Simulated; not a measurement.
GeH3O2Cl: several calculations on one system

### Relaxation

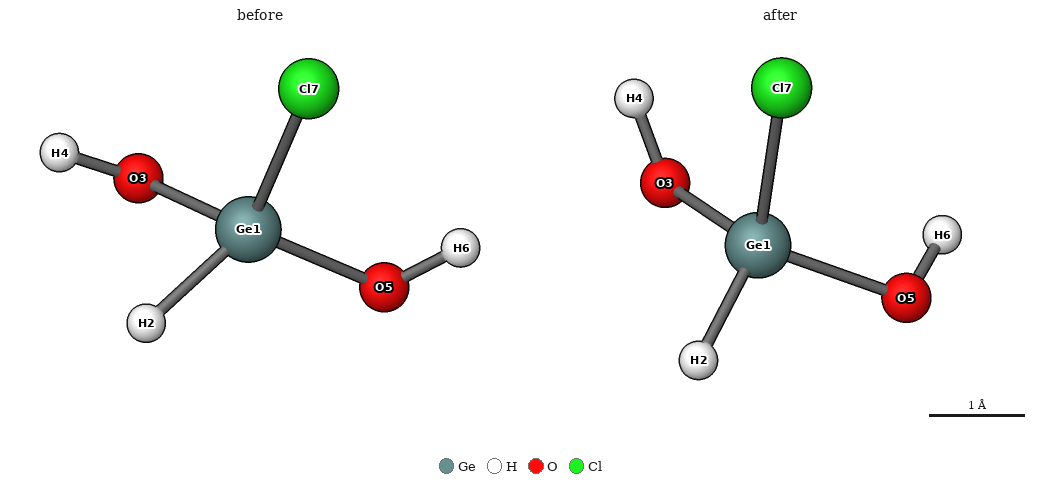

The structure of GeH₃O₂Cl before (left) and after (right) a relaxation, at one scale.

A ball-and-stick model, seen from a free direction.

The run was meant to prepare an end point of a later path (reaction) calculation, from a guessed geometry; whether the relaxed structure still is that end point isn't judged here.

Method: RKS PBE-D4/def2-SVP.

Input
```yaml
crystal:
  periodic: [false, false, false]
  atoms:
    - { symbol: Ge, position_ang: [0.056766, -0.063001, 0.237148] }
    - { symbol: H, position_ang: [0.423015, -0.134987, 1.720223] }
    - { symbol: O, position_ang: [1.789461, 0.027374, -0.081951] }
    - { symbol: H, position_ang: [2.237933, -0.737976, 0.327708] }
    - { symbol: O, position_ang: [-0.686369, 1.412764, -0.401446] }
    - { symbol: H, position_ang: [-1.448562, 1.176449, -0.9674] }
    - { symbol: Cl, position_ang: [-0.998544, -1.786323, -0.579982] }
basis:
  gaussian: { orbitals: def2-SVP }
hamiltonian:
  xc: pbe
  dispersion: d4
relax:
  f_tol: 0.03
  max_steps: 50
```

Launched with:
```bash
dft run input.yaml --threads 2 --pin off --max-ram 3072MiB --backend cpu --events-out ev --progress --plain --runs-dir out
```

Q: What changed between the two?

A: The largest move after the best rigid fit is that of H4, 0.84 Å. By element the largest moves are H 0.84 Å, Cl 0.50 Å, O 0.35 Å, Ge 0.23 Å. Near-neighbour distances that change, for instance: Ge1–O3 1.764 → 1.787 Å, Ge1–H2 1.529 → 1.537 Å, Ge1–Cl7 2.180 → 2.186 Å, Ge1–O5 1.771 → 1.777 Å. Among the angles between lasting bonds that change: H2–Ge1–O3 86.7° → 114.3°, H2–Ge1–O5 119.3° → 106.2°, O3–Ge1–Cl7 116.6° → 105.5°. Among other motions, groups turn about Ge1–O5 by about 70°, Ge1–O3 by about 55°. After 15 accepted moves (18 points after the start) the energy has fallen by 12.0 kcal/mol. The largest force component goes from 1.3 to 0.014 eV/Å. The line search rejected the trial steps at points 3, 7, 10 of the run, counted from 0. Cost: 21 s on 2 threads of AMD EPYC 7R43 64-Core Processor (Zen 3) (shared host), peak memory 0.15 GiB.

### Relaxation

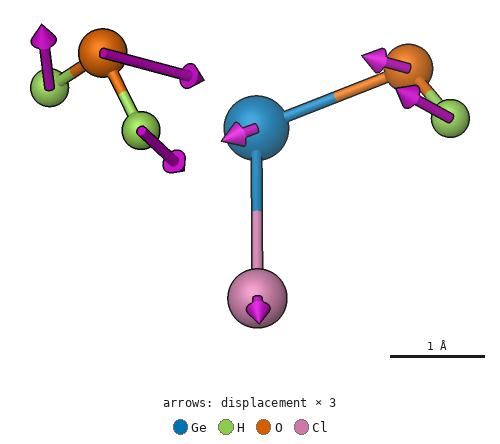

This is a relaxation of GeH3O2Cl. The starting structure is drawn; purple arrows show the displacements, magnified 3 times. The two geometries are superimposed by the best rigid fit.

A ball-and-stick model, seen at a tilt.

The run was meant to prepare an end point of a later path (reaction) calculation, from a guessed geometry; whether the relaxed structure still is that end point isn't judged here.

These are results of RKS PBE-D4/def2-SVP, not measurements. Settings: no spin polarisation; force threshold 0.03 eV/Å; at most 50 steps.

Atoms of which element are displaced furthest, and by how much?

Oxygen: up to 0.51 Å, against 0.33 Å for hydrogen.

What happened in the run?

Over 10 geometry steps the energy falls by 5.55 kcal/mol. Largest force component: 0.75 eV/Å at the start, 0.022 eV/Å at the end. The atom that moves furthest after the best rigid fit is an O atom (0.51 Å). Largest moves by element: O 0.51 Å, H 0.33 Å, Ge 0.15 Å, Cl 0.12 Å. Among the contacts that change: Ge–O 2.953 → 2.361 Å, Cl–Ge 2.287 → 2.338 Å, H–O 0.991 → 0.979 Å, Ge–O 1.793 → 1.802 Å. Bond angles that change, for instance: H–O–H 100.1° → 103.8°.

Limits of the set-up: the start holds two separate molecules, 2.5 Å apart at their closest, whose relative position is a soft coordinate.

### Path

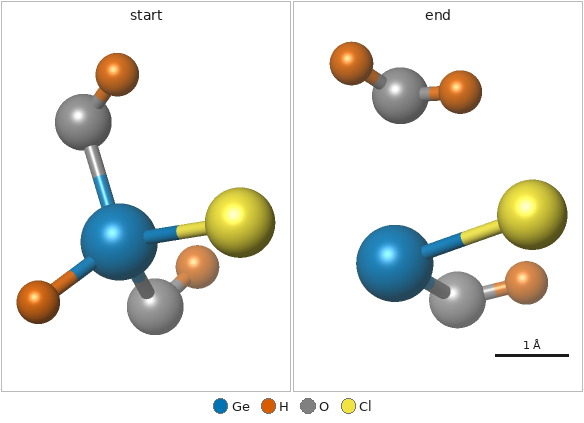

The two relaxed end points of a path for GeH3O2Cl. A ball-and-stick model, seen from a free direction.

The calculation used an electronic-structure code, RKS PBE-D4/def2-SVP.

Set-up: 9 movable images; climbing image; force threshold 0.05 eV/Å; iteration limit 60.

Start:
```xyz
7

Ge    0.0353   -0.0777    0.4667
H    -0.1485   -0.0169    1.9916
O     1.7289    0.0889   -0.0782
H     2.0325   -0.7515   -0.4722
O    -0.9190    1.2645   -0.2011
H    -0.7143    1.3950   -1.1468
Cl   -0.6412   -2.0081   -0.3057
```

End:
```xyz
7

Ge   -0.9278    0.1241    0.6718
H     1.6933   -0.3794    1.5832
O     1.4306    0.0492    0.7432
H     1.3924   -0.7011    0.0962
O    -1.0116    1.3993   -0.5985
H    -0.7406    1.0619   -1.4756
Cl   -0.4625   -1.6597   -0.7659
```

Q: What barrier does the band find between them, and by what path?

A: Forward barrier 46.5 kcal/mol, backward barrier 44.9 kcal/mol, with image 5 at the top; the reaction energy is +1.6 kcal/mol. Breaking: Ge1–H2 (1.54 → 1.62 at the top → 2.82 Å), Ge1–O3 (1.79 → 1.99 at the top → 2.36 Å). Forming: H2–O3 (2.80 → 1.52 at the top → 0.98 Å). The band converged in 15 iterations, with a climbing image at the top.

Energies of the converged images:

```tsv
image	path (Å)	E (kcal/mol)
0	0.00	0.0
1	0.40	0.3
2	0.79	1.4
3	1.19	10.1
4	1.58	31.4
5	1.98	46.5
6	2.33	29.3
7	2.68	9.8
8	3.04	4.7
9	3.39	2.4
10	3.75	1.6
```

The geometry at the top of the path:

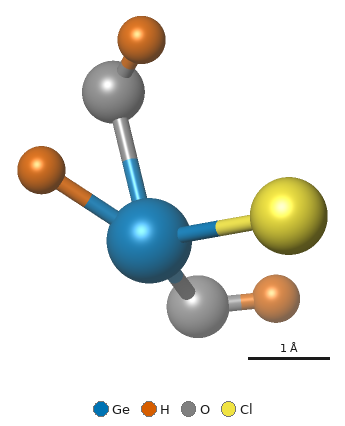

Cost: 2.3 min on 2 threads of AMD EPYC 7R43 64-Core Processor (Zen 3) (shared host), peak memory 0.15 GiB.
